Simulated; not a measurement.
# Reading g(r): amorphous Al₂O₃

Amorphous Al₂O₃ at 3.17 g/cm³. The cell comes from a melt at 4000 K, run with the pair potential of Pedone and co-workers (2006) and cooled to 300 K at 60 K/ps. After that cell and atoms were relaxed with PBE. g(r) compares the number of pairs at each distance with that of a uniform spread of atoms, here smoothed by 0.09 Å.

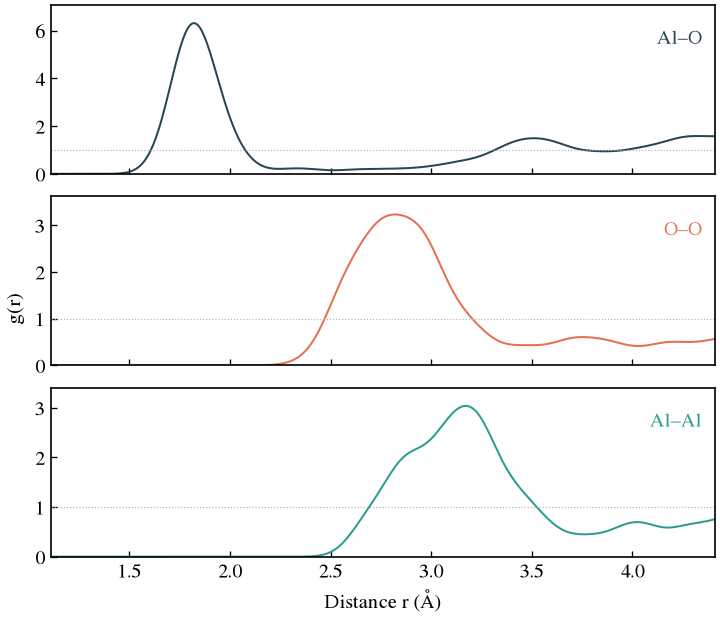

## Questions

1. Whose first peak comes first?
2. How many O neighbours has an Al atom, and does the number depend on a cutoff?

## Answers

1. Al–O, at 1.82 Å.
2. g(r) of Al–O peaks at 1.8 Å. Counted to 2.2 Å, an Al atom has 4.6 O neighbours on average, and 0.1 Å less makes that 4.5.

Values given without a source come from calculations.

Run time: 24 s on 8 threads of Intel Xeon at 2.70GHz, shared host (cell relaxation, PBE, Al2O3, 75 atoms, k-mesh 1×1×1, cutoff 300 eV).
